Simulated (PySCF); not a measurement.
Run report: C2H8Ge, NMR shielding calculation

- system: C2H8Ge (ethylgermane)
- method: GIAO PBE0/pcSseg-1 NMR shielding, non-relativistic, gas phase (PySCF 2.14.0)

Some settings of this run were made unusual or wrong on purpose. The geometry comes from this level: GFN2-xTB, altered. Figures and captions count atoms from 1; the log counts them from 0 in places.

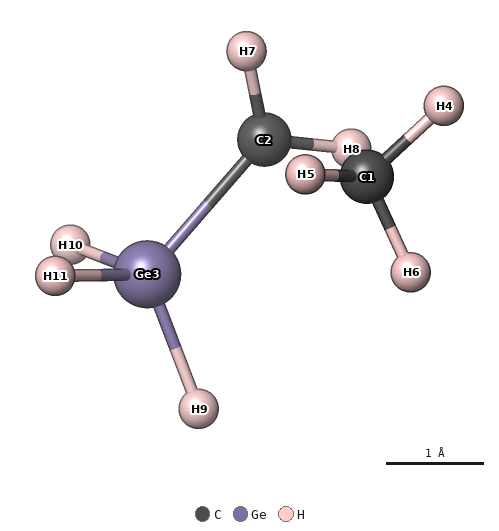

Fig. 1: The structure (ball-and-stick view, seen at a tilt; atoms are numbered from 1 in the order of the input). Sticks mark near contacts. Bond lengths as drawn: C–Ge 1.85 Å, C–H 1.03 to 1.09 Å and Ge–H 1.50 Å.

### The input
```
{"job": {"kind": "nmr", "xc": "PBE0", "basis": "pcSseg-1", "pop": false, "scf": {"max_cycle": 58}}, "charge": 0, "multiplicity": 1}
C     -1.386976     0.318000    -0.256495
C      0.009080    -0.601550     0.804980
Ge     1.505315    -0.047149    -0.126442
H     -2.379464     0.113051     0.142286
H     -1.229750     1.395371    -0.243578
H     -1.359713    -0.013610    -1.293281
H     -0.366631    -0.064472     1.601013
H     -0.496340    -1.465712     0.557772
H      1.653311    -0.512936    -1.539740
H      2.549162    -0.743239     0.688689
H      1.829597     1.412711    -0.116210
```

The first line tells a small driver script what to run in PySCF; the rest is the geometry in Å.

Command:
```bash
OMP_NUM_THREADS=1 python <driver script> task.json out
```

### Log
```
final grid: 78432 points
cycle   1  E = -2157.2878291693  dE = -7.327e-01  |g| = 8.537e-01  |ddm| = 2.807e+00
cycle   2  E = -2157.2765575189  dE =  1.127e-02  |g| = 8.284e-01  |ddm| = 7.388e-01
cycle   3  E = -2157.3371367701  dE = -6.058e-02  |g| = 7.370e-02  |ddm| = 4.522e-01
cycle   4  E = -2157.3376645957  dE = -5.278e-04  |g| = 3.027e-02  |ddm| = 6.573e-02
cycle   5  E = -2157.3379107423  dE = -2.461e-04  |g| = 5.662e-03  |ddm| = 2.542e-02
cycle   6  E = -2157.3379195685  dE = -8.826e-06  |g| = 5.528e-04  |ddm| = 5.857e-03
cycle   7  E = -2157.3379196610  dE = -9.243e-08  |g| = 7.760e-05  |ddm| = 7.043e-04
cycle   8  E = -2157.3379196629  dE = -1.899e-09  |g| = 2.234e-05  |ddm| = 1.059e-04
cycle   9  E = -2157.3379196630  dE = -1.182e-10  |g| = 8.566e-06  |ddm| = 2.801e-05
converged SCF energy = -2157.3379196630

GIAO shielding tensors (ppm)
atom      isotropic    diamagn.    paramagn.     s11        s22        s33       span
  0 C      146.926     250.644    -103.718    119.861    129.979    190.936     71.075
  1 C      185.970     254.044     -68.074    173.926    183.455    200.530     26.604
  2 Ge    1560.967    2754.383   -1193.416   1432.104   1562.156   1688.641    256.537
  3 H       29.896      30.693      -0.797     25.944     26.816     36.928     10.985
  4 H       30.152      31.676      -1.524     26.461     28.442     35.552      9.091
  5 H       30.148      31.672      -1.524     26.457     28.439     35.549      9.092
  6 H       31.596      32.636      -1.040     25.093     29.966     39.730     14.637
  7 H       31.595      32.632      -1.037     25.099     29.961     39.724     14.625
  8 H       28.125      28.928      -0.804     21.672     23.036     39.666     17.993
  9 H       27.858      28.324      -0.465     20.181     22.962     40.433     20.252
 10 H       28.122      28.930      -0.808     21.666     23.038     39.662     17.996
```

### What the run reported

- outcome: converged
- total energy: −2157.337920 hartree
- HOMO: −7.70 eV
- LUMO: 0.48 eV
- dipole moment: 1.18 D
- isotropic shielding, C: 146.9 to 186.0 ppm
- isotropic shielding, Ge: 1561.0 ppm
- isotropic shielding, H: 27.9 to 31.6 ppm
- hardware: 1 CPU thread, shared host
- wall time: 7.1 s
- peak memory: 0.51 GiB

Some settings of this run were drawn to be unusual or wrong. It converged; results that depend on the unusual settings are not reference values. Spin–orbit coupling is left out, which matters for the heavy atoms.

Hardware: one thread of Intel Xeon Platinum 8488C. The machine was shared with other jobs.
